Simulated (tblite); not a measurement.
Run report: C₂H₃BBr₂O₂, frequency calculation

- system: C₂H₃BBr₂O₂, SMILES COB(Br)C(=O)Br
- method: GFN2-xTB harmonic vibrations, gas phase (tblite 0.8.0)

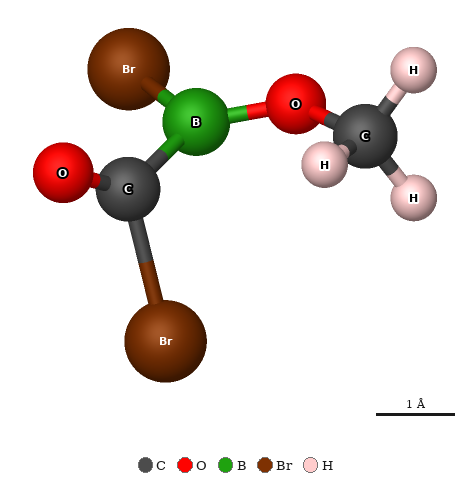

**Figure 1.** The structure (ball-and-stick view, seen at a tilt). Bond lengths as drawn: Br–C 2.05 Å, B–Br 1.88 Å, B–C 1.59 Å, B–O 1.31 Å, C–H 1.09 Å and C–O 1.18 to 1.41 Å.

### Key numbers

- outcome: converged
- total energy: −636.7258 eV
- zero-point energy: 34.2450 kcal/mol
- hardware: 1 CPU thread, shared host
- peak memory: 0.31 GiB

### Input
```
{"job": {"kind": "ir", "xc": "GFN2-xTB", "basis": "xTB"}, "charge": 0, "multiplicity": 1}
C     -0.947215    -0.563591     0.072089
O     -0.256163     0.648726     0.283911
B      0.843646     1.081127    -0.280625
Br     1.510310     2.742154     0.286852
Br     2.697119    -1.190693    -0.347662
H     -0.772266    -1.211081     0.932940
H     -0.614775    -1.068078    -0.837264
H     -2.010010    -0.331449     0.001431
C      1.708089     0.293725    -1.362946
O      1.928197     0.394159    -2.514275
```

The first line tells a small driver script what to run in tblite; the rest is the geometry in Å.

Launch command:
```bash
OMP_NUM_THREADS=1 python <driver script> task.json out
```

### Output
```
mode    cm-1     km/mol
  1      22.3      2.16
  2      59.7      2.04
  3      85.5      2.08
  4     100.8      5.46
  5     153.2      1.65
  6     186.4      0.59
  7     291.1      3.45
  8     313.6      9.44
  9     369.9     34.80
 10     510.2     40.05
 11     531.4      3.59
 12     649.5     54.43
 13     880.7     27.63
 14     996.0     45.39
 15    1121.8      1.29
 16    1135.9      4.74
 17    1361.2    208.12
 18    1423.9    145.02
 19    1453.0     32.32
 20    1456.3     21.93
 21    1869.0    441.40
 22    2981.1     18.98
 23    2994.0      3.83
 24    3008.3      6.88
ZPE 143.281  H(298)-E 169.794  G(298)-E 47.518 kJ/mol  S 410.12 J/(mol K)
```

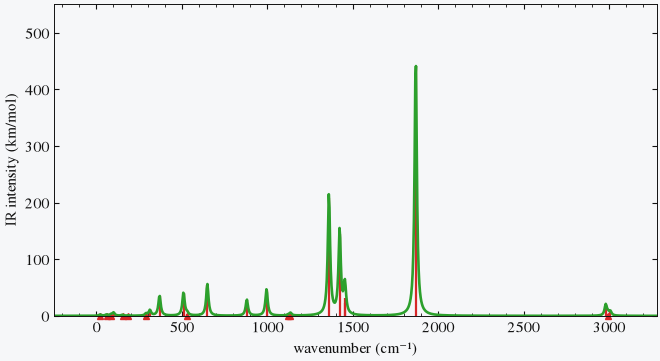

**Figure 2.** Harmonic infrared spectrum, unscaled: sticks (degenerate modes added up, dark ones marked on the axis) with a Lorentzian envelope of 16 cm⁻¹ full width, scaled to the tallest stick. 24 modes from 22 to 3008 cm⁻¹, none imaginary. The strongest line is at 1869 cm⁻¹ (441 km/mol).

The GFN2-xTB harmonic vibrations run behind this (10 atoms in its input) took 0.27 s of wall time on one thread of Arm Neoverse V2. The machine was shared, so the time is rough.
